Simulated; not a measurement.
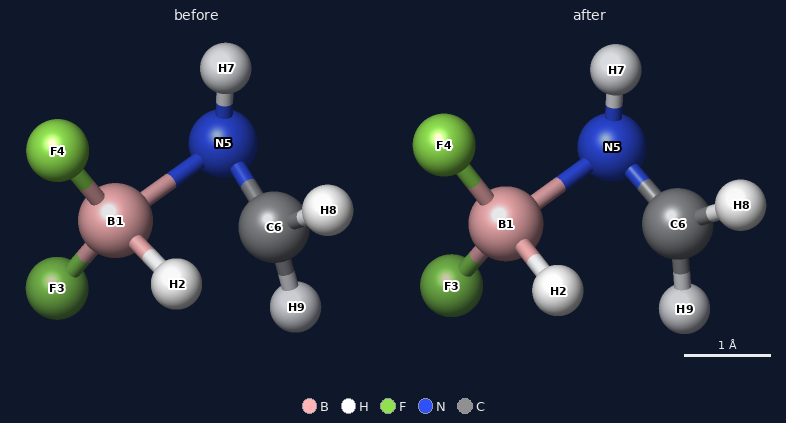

The structure of CH4BF2N (coarse preliminary run) before (left) and after (right) a saddle-point search, at one scale.

The picture is a ball-and-stick view, seen face on.

The reaction that was planned forms B1–N5, H2–C6 and breaks B1–H2 (atoms numbered from 1 in input order).

Level of theory: RKS PBE0-D4/def2-SVP.

The input:
```yaml
crystal:
  periodic: [false, false, false]
  atoms:
    - {symbol: B, position_ang: [-0.520104, -0.764078, 0.130669]}
    - {symbol: H, position_ang: [0.709556, -0.797615, 0.436315]}
    - {symbol: F, position_ang: [-0.743033, -1.706759, -0.805065]}
    - {symbol: F, position_ang: [-1.191223, -0.813999, 1.307037]}
    - {symbol: N, position_ang: [-0.598521, 0.847556, -0.491237]}
    - {symbol: C, position_ang: [0.708445, 0.570889, -0.264511]}
    - {symbol: H, position_ang: [-0.971110, 1.392444, 0.288082]}
    - {symbol: H, position_ang: [1.307300, 1.075907, 0.512562]}
    - {symbol: H, position_ang: [1.298689, 0.195555, -1.113752]}
basis:
  gaussian: {orbitals: def2-SVP}
hamiltonian: {xc: pbe0, dispersion: d4}
saddle:
  f_tol: 0.04
  max_steps: 70
  order_check: false
  mode_guess:
    - [-1.0155, 0.9584, -0.6008]
    - [0.9694, 0.8636, -0.2147]
    - [0.0000, 0.0000, 0.0000]
    - [0.0000, 0.0000, 0.0000]
    - [0.0453, -0.9320, 0.3596]
    - [0.0007, -0.8901, 0.4558]
    - [0.0000, 0.0000, 0.0000]
    - [0.0000, 0.0000, 0.0000]
    - [0.0000, 0.0000, 0.0000]
```

Summarise the run.

Answer. The search converged after 20 steps with a largest force component of 0.00068 eV/Å and a curvature of −6.51 eV/Å² along the mode that it followed. The largest move after the best rigid fit is that of H8, 0.27 Å. Largest moves by element: H 0.27 Å, F 0.15 Å, N 0.14 Å, C 0.14 Å, B 0.06 Å. Some distances before and after: H2–C6 1.538 → 1.863 Å, B1–N5 1.729 → 1.672 Å, N5–C6 1.355 → 1.307 Å, B1–H2 1.268 → 1.292 Å. Bond angles that change, for instance: B1–N5–C6 72.9° → 84.0°, F4–B1–N5 108.9° → 103.9°, B1–N5–H7 103.8° → 108.8°. The run took about 2.8 core-minutes on a shared host.
